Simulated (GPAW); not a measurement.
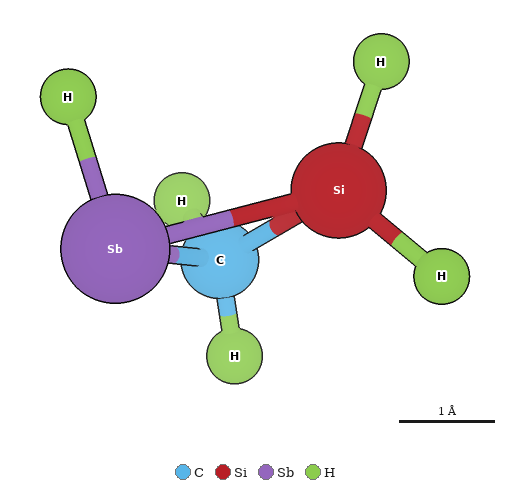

Fig. 1: The structure as given in the input (ball-and-stick view, seen at a tilt). Sticks mark near contacts.

## Run report: CH₅SbSi, property calculation

- system: CH₅SbSi, SMILES [CH2]1[SiH2][SbH]1
- method: LDA (PW92)/sz(dzp), scalar-relativistic datasets (GPAW 26.7.0)

The geometry comes from this level: GFN2-xTB.

## The input (sp.py)
```python
import numpy as np
from ase.io import read
from ase.units import Debye
from gpaw import GPAW

# Geometry
atoms = read("CH5SbSi.xyz")
atoms.center(vacuum=4.5)

# GPAW settings
calc = GPAW(mode="lcao",
            basis="sz(dzp)",
            h=0.25,
            xc="LDA",
            maxiter=100,
            symmetry="off",
            txt="-")
atoms.calc = calc

energy = atoms.get_potential_energy()
print(f"Energy = {energy:.5f} eV")
forces = atoms.get_forces()
print("Forces (eV/Ang)")
for symbol, f in zip(atoms.symbols, forces):
    print(f'{symbol:2} {f[0]:9.4f} {f[1]:9.4f} {f[2]:9.4f}')
dipole = atoms.get_dipole_moment() / Debye
print(f"Dipole = {np.linalg.norm(dipole):.3f} D")
homo, lumo = calc.get_homo_lumo()
print(f"HOMO: {homo:.3f} eV")
print(f"LUMO                    {lumo:.3f} eV")
print(f"Gap = {lumo - homo:.3f} eV")
```

## File CH5SbSi.xyz
```
8

C     -0.645480    -0.128590    -0.685280
Si     0.696470     0.779920     0.244110
Sb     0.608950    -1.756720     0.144340
H     -0.625930    -0.089310    -1.765350
H     -1.655880    -0.096760    -0.306540
H      0.282070     1.573360     1.391180
H      1.658840     1.462830    -0.609640
H     -0.319040    -1.744720     1.587200
```

Hardware: 1 thread of Intel Xeon @ 2.50GHz (Skylake/Cascade Lake), 12 GiB of memory available, shared host.

Command:
```bash
python sp.py > sp.log
```

## Log
```
__  _  _
 | _ |_)|_||  |
 |__||  | ||/\| - 26.7.0

units:  Angstrom and eV
cores:  1
OpenMP: False

Versions:
  Python: 3.12.14
  ASE:    3.29.0
  Numpy:  2.5.5
  Scipy:  1.18.1
  Libxc:  7.0.0

        _gpaw.cpython-312-x86_64-linux-gnu.so

Input parameters:
  mode=LCAO(),
  basis={'default': 'sz(dzp)'},
  h=0.25,
  maxiter=100,
  symmetry=Symmetry(point_group=False, time_reversal=False),
  xc=XC(name='LDA')
         .-----------------------------.
        /|                             |
       / |                             |
      /  |                             |
     /   |                             |
    /    |                             |
   /     |                             |
  /      |                             |
 *       |                             |
 |       |            H                |
 |       |                             |
 |       |        H   Si H             |
 |       |      H C Sb                 |
 |       |                             |
 |       |        H                    |
 |       .-----------------------------.
 |      /                             /
 |     /                             /
 |    /                             /
 |   /                             /
 |  /                             /
 | /                             /
 |/                             /
 *-----------------------------*

Atoms  # Å, Bohr magnetons
|   | symbol |        x |        y |        z |    initial magnetic moments |
|---|--------|----------|----------|----------|-----------------------------|
| 0 |      C | 5.510400 | 6.128130 | 5.580070 | ( 0.0000,  0.0000,  0.0000) |
| 1 |     Si | 6.852350 | 7.036640 | 6.509460 | ( 0.0000,  0.0000,  0.0000) |
| 2 |     Sb | 6.764830 | 4.500000 | 6.409690 | ( 0.0000,  0.0000,  0.0000) |
| 3 |      H | 5.529950 | 6.167410 | 4.500000 | ( 0.0000,  0.0000,  0.0000) |
| 4 |      H | 4.500000 | 6.159960 | 5.958810 | ( 0.0000,  0.0000,  0.0000) |
| 5 |      H | 6.437950 | 7.830080 | 7.656530 | ( 0.0000,  0.0000,  0.0000) |
| 6 |      H | 7.814720 | 7.719550 | 5.655710 | ( 0.0000,  0.0000,  0.0000) |
| 7 |      H | 5.836840 | 4.512000 | 7.852550 | ( 0.0000,  0.0000,  0.0000) |

Unit cell  # Å
| periodic |         x |         y |         z |   lengths |    angles |
|----------|-----------|-----------|-----------|-----------|-----------|
|       no | 12.314720 |  0.000000 |  0.000000 | 12.314720 | 90.000000 |
|       no |  0.000000 | 12.330080 |  0.000000 | 12.330080 | 90.000000 |
|       no |  0.000000 |  0.000000 | 12.352550 | 12.352550 | 90.000000 |

Number of symmetries: 1
Symmetry operations  # r_c * U_cc + t_c -> r_c
|   | kind |            matrix            |
|---|------|------------------------------|
| 0 |  E   |  1, 0, 0,  0, 1, 0,  0, 0, 1 |

BZ-sampling:
  Number of BZ points: 1
  Number of IBZ points: 1

  Monkhorst-Pack size: [1, 1, 1]
  Monkhorst-Pack shift: [0, 0, 0]

K-points  # in reciprocal-cell coordinates
|   |                                coordinates |     weight |
|---|--------------------------------------------|------------|
| 0 | (  0.00000000,   0.00000000,   0.00000000) | 1.00000000 |

basis functions: 22
Spin-components: 1 (collinear spins)
Bands:           21
Projectors:      31
Spin-degeneracy: 2
Datatype:        <class 'float'>

  Storage: CPU
  Wave functions: 3_696 bytes (3_696 per core)

Parallelization:
  kpt:    1
  domain: 1
  band:   1

Density:
  Valence electrons: 28.0
  Components: 1
  Grid points: [48 48 48]
  Charge: 0.0  # |e|

Potential:
  Grid points: [48 48 48]

species:
  C:
    name:    Carbon
    Z:       6.0
    valence: 4
    core:    2
    charge:  0.0  # [|e|]
    file:    C.LDA.gz
    compensation charges:
      type: gauss
      rc: 0.20  # [Å]
      lmax: 2
    cutoffs:
      filter: 1.14  # [Å]
      core: 1.14  # [Å]
    projectors
    | kind |    occ | energy [eV] | rcut [Å] |
    |------|--------|-------------|----------|
    |   2s |  2.000 |     -13.639 |    0.635 |
    |   2p |  2.000 |      -5.414 |    0.635 |
    |    s |        |      13.573 |    0.635 |
    |    p |        |      21.797 |    0.635 |
    |    d |        |       0.000 |    0.635 |

    LCAO basis set for C:
      Name: sz(dzp)
      File: C.dzp.basis.gz
      Number of radial functions: 2
      Number of spherical harmonics: 4
        l=0, rc=5.5469 Bohr: 2s-sz confined orbital
        l=1, rc=6.6719 Bohr: 2p-sz confined orbital
      Number of RI-basis functions 0

  Si:
    name:    Silicon
    Z:       14.0
    valence: 4
    core:    10
    charge:  0.0  # [|e|]
    file:    Si.LDA.gz
    compensation charges:
      type: gauss
      rc: 0.33  # [Å]
      lmax: 2
    cutoffs:
      filter: 1.86  # [Å]
      core: 2.06  # [Å]
    projectors
    | kind |    occ | energy [eV] | rcut [Å] |
    |------|--------|-------------|----------|
    |   3s |  2.000 |     -10.878 |    1.058 |
    |   3p |  2.000 |      -4.162 |    1.058 |
    |    s |        |      16.334 |    1.058 |
    |    p |        |      23.049 |    1.058 |
    |    d |        |       0.000 |    1.058 |

    LCAO basis set for Si:
      Name: sz(dzp)
      File: Si.dzp.basis.gz
      Number of radial functions: 2
      Number of spherical harmonics: 4
        l=0, rc=6.8594 Bohr: 3s-sz confined orbital
        l=1, rc=9.0625 Bohr: 3p-sz confined orbital
      Number of RI-basis functions 0

  Sb:
    name:    Antimony
    Z:       51.0
    valence: 15
    core:    36
    charge:  0.0  # [|e|]
    file:    Sb.LDA.gz
    compensation charges:
      type: gauss
      rc: 0.36  # [Å]
      lmax: 2
    cutoffs:
      filter: 2.23  # [Å]
      core: 2.23  # [Å]
    projectors
    | kind |    occ | energy [eV] | rcut [Å] |
    |------|--------|-------------|----------|
    |   5s |  2.000 |     -13.069 |    1.154 |
    |   5p |  3.000 |      -4.994 |    1.233 |
    |   4d | 10.000 |     -33.564 |    1.196 |
    |    s |        |      14.142 |    1.154 |
    |    p |        |      22.217 |    1.233 |
    |    d |        |      -6.353 |    1.196 |

    LCAO basis set for Sb:
      Name: sz(dzp)
      File: Sb.dzp.basis.gz
      Number of radial functions: 3
      Number of spherical harmonics: 9
        l=0, rc=6.6250 Bohr: 5s-sz confined orbital
        l=1, rc=8.6719 Bohr: 5p-sz confined orbital
        l=2, rc=3.7656 Bohr: 4d-sz confined orbital
      Number of RI-basis functions 0

  H:
    name:    Hydrogen
    Z:       1.0
    valence: 1
    core:    0
    charge:  0.0  # [|e|]
    file:    H.LDA.gz
    compensation charges:
      type: gauss
      rc: 0.15  # [Å]
      lmax: 2
    cutoffs:
      filter: 0.85  # [Å]
      core: 0.53  # [Å]
    projectors
    | kind |    occ | energy [eV] | rcut [Å] |
    |------|--------|-------------|----------|
    |   1s |  1.000 |      -6.353 |    0.476 |
    |    s |        |      20.858 |    0.476 |
    |    p |        |       0.000 |    0.476 |

    LCAO basis set for H:
      Name: sz(dzp)
      File: H.dzp.basis.gz
      Number of radial functions: 1
      Number of spherical harmonics: 1
        l=0, rc=6.4219 Bohr: 1s-sz confined orbital
      Number of RI-basis functions 0

Reference energy: -185070.596818  # eV

eigensolver:
  <gpaw.new.lcao.eigensolver.LCAOEigensolver object at 0x70dfe54a5280>
density mixing:
  MSR1-Mixer
  Pratt-step length: 0.05
  Maximum mixing coefficient: 0.75
  Old densities: 10
  SVD Regularization: 0.005
  Good broyden scale: 1.0
  Trust region scale: 1.0
  Backstep threshold: 4.0
  History deletion threshold: 6.0
  Fourier metric: weight=20.0, sigma=0.015

occupation numbers:
  # Zero width

FastPoissonSolver using
    Stencil: 6*3+1=19 point O(h^6) finite-difference Laplacian
    FFT axes: []
    FST axes: [np.int64(0), np.int64(1), np.int64(2)]

xc functional:
  name: None
interpolation: tri-quintic # 5. degree polynomial

         .-----------------------------.
        /|                             |
       / |                             |
      /  |                             |
     /   |                             |
    /    |                             |
   /     |                             |
  /      |                             |
 *       |                             |
 |       |            H                |
 |       |                             |
 |       |        H   Si H             |
 |       |      H C Sb                 |
 |       |                             |
 |       |        H                    |
 |       .-----------------------------.
 |      /                             /
 |     /                             /
 |    /                             /
 |   /                             /
 |  /                             /
 | /                             /
 |/                             /
 *-----------------------------*

Atoms  # Å, Bohr magnetons
|   | symbol |        x |        y |        z |    initial magnetic moments |
|---|--------|----------|----------|----------|-----------------------------|
| 0 |      C | 5.510400 | 6.128130 | 5.580070 | ( 0.0000,  0.0000,  0.0000) |
| 1 |     Si | 6.852350 | 7.036640 | 6.509460 | ( 0.0000,  0.0000,  0.0000) |
| 2 |     Sb | 6.764830 | 4.500000 | 6.409690 | ( 0.0000,  0.0000,  0.0000) |
| 3 |      H | 5.529950 | 6.167410 | 4.500000 | ( 0.0000,  0.0000,  0.0000) |
| 4 |      H | 4.500000 | 6.159960 | 5.958810 | ( 0.0000,  0.0000,  0.0000) |
| 5 |      H | 6.437950 | 7.830080 | 7.656530 | ( 0.0000,  0.0000,  0.0000) |
| 6 |      H | 7.814720 | 7.719550 | 5.655710 | ( 0.0000,  0.0000,  0.0000) |
| 7 |      H | 5.836840 | 4.512000 | 7.852550 | ( 0.0000,  0.0000,  0.0000) |

Unit cell  # Å
| periodic |         x |         y |         z |   lengths |    angles |
|----------|-----------|-----------|-----------|-----------|-----------|
|       no | 12.314720 |  0.000000 |  0.000000 | 12.314720 | 90.000000 |
|       no |  0.000000 | 12.330080 |  0.000000 | 12.330080 | 90.000000 |
|       no |  0.000000 |  0.000000 | 12.352550 | 12.352550 | 90.000000 |

Number of symmetries: 1
Symmetry operations  # r_c * U_cc + t_c -> r_c
|   | kind |            matrix            |
|---|------|------------------------------|
| 0 |  E   |  1, 0, 0,  0, 1, 0,  0, 0, 1 |

BZ-sampling:
  Number of BZ points: 1
  Number of IBZ points: 1

  Monkhorst-Pack size: [1, 1, 1]
  Monkhorst-Pack shift: [0, 0, 0]

K-points  # in reciprocal-cell coordinates
|   |                                coordinates |     weight |
|---|--------------------------------------------|------------|
| 0 | (  0.00000000,   0.00000000,   0.00000000) | 1.00000000 |

basis functions: 22
Spin-components: 1 (collinear spins)
Bands:           21
Projectors:      31
Spin-degeneracy: 2
Datatype:        <class 'float'>

  Storage: CPU
  Wave functions: 3_696 bytes (3_696 per core)

Parallelization:
  kpt:    1
  domain: 1
  band:   1

Density:
  Valence electrons: 28.0
  Components: 1
  Grid points: [48 48 48]
  Charge: 0.0  # |e|

Potential:
  Grid points: [48 48 48]

species:
  C:
    name:    Carbon
    Z:       6.0
    valence: 4
    core:    2
    charge:  0.0  # [|e|]
    file:    C.LDA.gz
    compensation charges:
      type: gauss
      rc: 0.20  # [Å]
      lmax: 2
    cutoffs:
      filter: 1.14  # [Å]
      core: 1.14  # [Å]
    projectors
    | kind |    occ | energy [eV] | rcut [Å] |
    |------|--------|-------------|----------|
    |   2s |  2.000 |     -13.639 |    0.635 |
    |   2p |  2.000 |      -5.414 |    0.635 |
    |    s |        |      13.573 |    0.635 |
    |    p |        |      21.797 |    0.635 |
    |    d |        |       0.000 |    0.635 |

    LCAO basis set for C:
      Name: sz(dzp)
      File: C.dzp.basis.gz
      Number of radial functions: 2
      Number of spherical harmonics: 4
        l=0, rc=5.5469 Bohr: 2s-sz confined orbital
        l=1, rc=6.6719 Bohr: 2p-sz confined orbital
      Number of RI-basis functions 0

  Si:
    name:    Silicon
    Z:       14.0
    valence: 4
    core:    10
    charge:  0.0  # [|e|]
    file:    Si.LDA.gz
    compensation charges:
      type: gauss
      rc: 0.33  # [Å]
      lmax: 2
    cutoffs:
      filter: 1.86  # [Å]
      core: 2.06  # [Å]
    projectors
    | kind |    occ | energy [eV] | rcut [Å] |
    |------|--------|-------------|----------|
    |   3s |  2.000 |     -10.878 |    1.058 |
    |   3p |  2.000 |      -4.162 |    1.058 |
    |    s |        |      16.334 |    1.058 |
    |    p |        |      23.049 |    1.058 |
    |    d |        |       0.000 |    1.058 |

    LCAO basis set for Si:
      Name: sz(dzp)
      File: Si.dzp.basis.gz
      Number of radial functions: 2
      Number of spherical harmonics: 4
        l=0, rc=6.8594 Bohr: 3s-sz confined orbital
        l=1, rc=9.0625 Bohr: 3p-sz confined orbital
      Number of RI-basis functions 0

  Sb:
    name:    Antimony
    Z:       51.0
    valence: 15
    core:    36
    charge:  0.0  # [|e|]
    file:    Sb.LDA.gz
    compensation charges:
      type: gauss
      rc: 0.36  # [Å]
      lmax: 2
    cutoffs:
      filter: 2.23  # [Å]
      core: 2.23  # [Å]
    projectors
    | kind |    occ | energy [eV] | rcut [Å] |
    |------|--------|-------------|----------|
    |   5s |  2.000 |     -13.069 |    1.154 |
    |   5p |  3.000 |      -4.994 |    1.233 |
    |   4d | 10.000 |     -33.564 |    1.196 |
    |    s |        |      14.142 |    1.154 |
    |    p |        |      22.217 |    1.233 |
    |    d |        |      -6.353 |    1.196 |

    LCAO basis set for Sb:
      Name: sz(dzp)
      File: Sb.dzp.basis.gz
      Number of radial functions: 3
      Number of spherical harmonics: 9
        l=0, rc=6.6250 Bohr: 5s-sz confined orbital
        l=1, rc=8.6719 Bohr: 5p-sz confined orbital
        l=2, rc=3.7656 Bohr: 4d-sz confined orbital
      Number of RI-basis functions 0

  H:
    name:    Hydrogen
    Z:       1.0
    valence: 1
    core:    0
    charge:  0.0  # [|e|]
    file:    H.LDA.gz
    compensation charges:
      type: gauss
      rc: 0.15  # [Å]
      lmax: 2
    cutoffs:
      filter: 0.85  # [Å]
      core: 0.53  # [Å]
    projectors
    | kind |    occ | energy [eV] | rcut [Å] |
    |------|--------|-------------|----------|
    |   1s |  1.000 |      -6.353 |    0.476 |
    |    s |        |      20.858 |    0.476 |
    |    p |        |       0.000 |    0.476 |

    LCAO basis set for H:
      Name: sz(dzp)
      File: H.dzp.basis.gz
      Number of radial functions: 1
      Number of spherical harmonics: 1
        l=0, rc=6.4219 Bohr: 1s-sz confined orbital
      Number of RI-basis functions 0

Reference energy: -185070.596818  # eV

eigensolver:
  <gpaw.new.lcao.eigensolver.LCAOEigensolver object at 0x70dfe0a7dc40>
density mixing:
  MSR1-Mixer
  Pratt-step length: 0.05
  Maximum mixing coefficient: 0.75
  Old densities: 10
  SVD Regularization: 0.005
  Good broyden scale: 1.0
  Trust region scale: 1.0
  Backstep threshold: 4.0
  History deletion threshold: 6.0
  Fourier metric: weight=20.0, sigma=0.015

occupation numbers:
  # Zero width

FastPoissonSolver using
    Stencil: 6*3+1=19 point O(h^6) finite-difference Laplacian
    FFT axes: []
    FST axes: [np.int64(0), np.int64(1), np.int64(2)]

xc functional:
  name: None
interpolation: tri-quintic # 5. degree polynomial

Initialization done in: 3.326 s

convergence criteria:
- Maximum [total energy] change in last 3 cyles: 0.0005 eV / valence electron
- Maximum integral of absolute [dens]ity change: 0.0001 electrons / valence electron
- Maximum integral of absolute [eigenst]ate change: 4e-08 eV^2 / valence electron
maximum number of iterations: 100

SCF iterations
|iter     |     time |      energy | eigst |  dens |
|---------|----------|-------------|-------|-------|
|iter:   1| 00:00:04 |  -29.544690 |      c|       |
|iter:   2| 00:00:04 |  -29.308715 |      c| -1.00 |
|iter:   3| 00:00:05 |  -28.494523 |      c| -1.04 |
|iter:   4| 00:00:05 |  -28.473437 |      c| -1.64 |
|iter:   5| 00:00:06 |  -28.469280 |      c| -2.03 |
|iter:   6| 00:00:06 |  -28.469105c|      c| -2.77 |
|iter:   7| 00:00:06 |  -28.469089c|      c| -3.31 |
|iter:   8| 00:00:07 |  -28.469087c|      c| -3.85 |
|iter:   9| 00:00:07 |  -28.469087c|      c| -4.46c|

Converged in 9 steps
SCF loop duration: 3.419 s (0.380 s/step)
Energy contributions relative to reference atoms: (reference = -185070.596818)

Energy contributions:
  Kinetic:          51.159621
  Coulomb:         -51.860079
  Zero:              0.370133
  External:          0.000000
  Xc:              -28.138762
  Entropy:           0.000000
  Spinorbit:         0.000000
  ----------------------------
  Free energy:     -28.469087
  Extrapolated:    -28.469087

dipole moment: (0.010251, -0.309341, -0.069928)  # |e|*Ang

Fermi level: -4.909
Eigenvalues  # (at kpt = [0.000, 0.000, 0.000])
| band index |      eig [eV] | occ [0-2] |
|------------|---------------|-----------|
|          0 |       -33.812 |     2.000 |
|        ... |               |           |
|          6 |       -15.055 |     2.000 |
|          7 |       -14.160 |     2.000 |
|          8 |       -11.956 |     2.000 |
|          9 |       -10.772 |     2.000 |
|         10 |        -9.971 |     2.000 |
|         11 |        -8.625 |     2.000 |
|         12 |        -7.520 |     2.000 |
|         13 |        -7.088 |     2.000 |
|         14 |        -2.731 |     0.000 |
|         15 |        -1.489 |     0.000 |
|         16 |        -0.033 |     0.000 |
|         17 |         1.032 |     0.000 |
|         18 |         1.932 |     0.000 |
|         19 |         2.474 |     0.000 |
|         20 |         5.926 |     0.000 |

Gap: 4.358 eV
Transition (v -> c):
  (s=0, k=0, n=13, [0.00, 0.00, 0.00]) -> (s=0, k=0, n=14, [0.00, 0.00, 0.00])
No difference between direct/indirect transitions
vacuum-level: 0.000  # V
Energy = -28.46909 eV

Forces  # eV/Ang
|        x |        y |        z |
|----------|----------|----------|
|  2.45612 | -0.77047 |  1.75073 |  # C    0
| -0.43718 | -1.36018 | -0.15439 |  # Si   1
|  0.94788 | -1.41463 | -1.34153 |  # Sb   2
|  0.44184 |  0.27720 | -3.52697 |  # H    3
| -3.00013 |  0.04182 |  1.78464 |  # H    4
| -0.42292 |  1.51088 |  2.40104 |  # H    5
|  1.71241 |  1.72578 | -1.94238 |  # H    6
| -0.87608 |  0.49089 |  1.37332 |  # H    7

Force computation time: 0.124  # s
Forces (eV/Ang)
C     2.4561   -0.7705    1.7507
Si   -0.4372   -1.3602   -0.1544
Sb    0.9479   -1.4146   -1.3415
H     0.4418    0.2772   -3.5270
H    -3.0001    0.0418    1.7846
H    -0.4229    1.5109    2.4010
H     1.7124    1.7258   -1.9424
H    -0.8761    0.4909    1.3733
Dipole = 1.524 D
HOMO: -7.088 eV
LUMO                    -2.731 eV
Gap = 4.358 eV
```

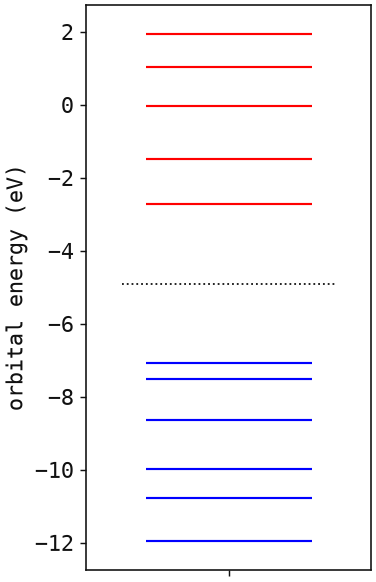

Fig. 2: Orbital energies near the frontier; the dotted line parts filled from empty levels, and levels within 0.02 eV of each other stand side by side. Highest filled −7.09 eV, lowest empty −2.73 eV, 4.36 eV apart.

## Summary

```tsv
quantity	value
outcome	converged
energy relative to the program's reference atoms	−28.4691 eV
basis functions	22
largest force	3.565 eV/Å
HOMO	−7.09 eV
LUMO	−2.73 eV
dipole moment	1.52 D
wall time	7.9 s
peak memory	0.34 GiB
```

On so coarse a grid the energy depends on the position of the molecule, which gives spurious forces.
